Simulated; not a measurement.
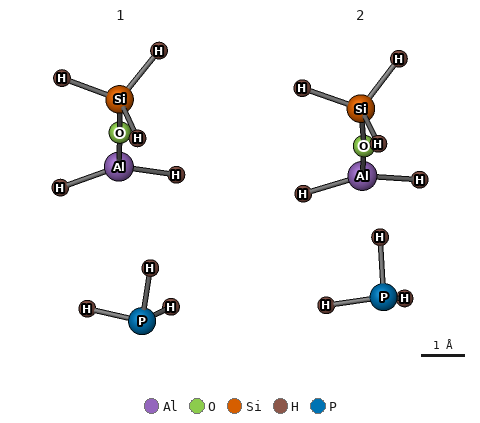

Two geometries of AlSiPH8O, drawn at one scale. One is the start of a relaxation, the other its converged end. Style: ball-and-stick. Shown from a free direction.

Level of theory: RHF/def2-SVP. Settings: no spin polarisation; force threshold 0.03 eV/Å; at most 50 steps.

**Which of the two is the end point?**

Structure 1 is the relaxed one. The run was meant to prepare an end point of a later path (reaction) calculation, from a guessed geometry; whether the relaxed structure still is that end point isn't judged here. The atom that moves furthest after the best rigid fit is an H atom (0.89 Å). Largest moves by element: H 0.89 Å, P 0.58 Å, O 0.35 Å, Al 0.23 Å, Si 0.22 Å. Near-neighbour distances that change, for instance: Al–P 3.483 → 4.121 Å, Al–O 1.742 → 1.690 Å. Among the angles between lasting bonds that change: Al–O–Si 170.1° → 179.0°. Over 11 accepted moves (13 points after the start) the energy falls by 17.8 kJ/mol. The largest force component goes from 0.99 to 0.023 eV/Å. The line search rejected the trial steps at points 5, 8 of the run, counted from 0. The forces were under the threshold at step 6 (counted from 0), but the run went on from there. The run took 25 s on 2 threads of Intel(R) Xeon(R) Platinum 8259CL CPU @ 2.50GHz (Skylake/Cascade Lake), on a shared host, peak memory 0.23 GiB.

Limits of the set-up: the start holds two separate molecules, 2.2 Å apart at their closest, whose relative position is a soft coordinate and is computed without a dispersion correction; Hartree-Fock leaves out electron correlation.
